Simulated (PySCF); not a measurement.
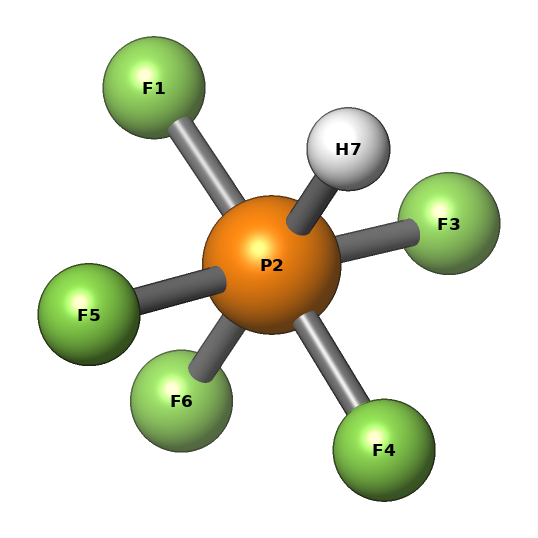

State: charge −1, singlet. The geometry was computed by an optimisation with GFN2-xTB. No frequency run is at hand to confirm it as a minimum. Properties computed with delta-SCF UKS SCAN, pcX-2 on the ionised atom, pcseg-1 elsewhere, spin-free X2C (PySCF 2.14.0).

Give the core-electron binding energies (to vacuum; p and d levels without spin–orbit splitting) of F1 1s, P2 1s, P2 2p, F3 1s, F4 1s, F6 1s.

| atom | level | binding energy (eV) |
| --- | --- | --- |
| F1 | 1s | 686.8 |
| P2 | 1s | 2150.5 |
| P2 | 2p | 136.1 |
| F3 | 1s | 686.8 |
| F4 | 1s | 686.8 |
| F6 | 1s | 687.0 |

The geometry is semi-empirical. Around P such bond lengths and angles can be off by a tenth of an ångström or more and by several degrees, and values that hang on the shape move with them.

Cost: the PySCF run behind this (7 atoms in its input) took 60 s (wall time) on one thread (processor not recorded).
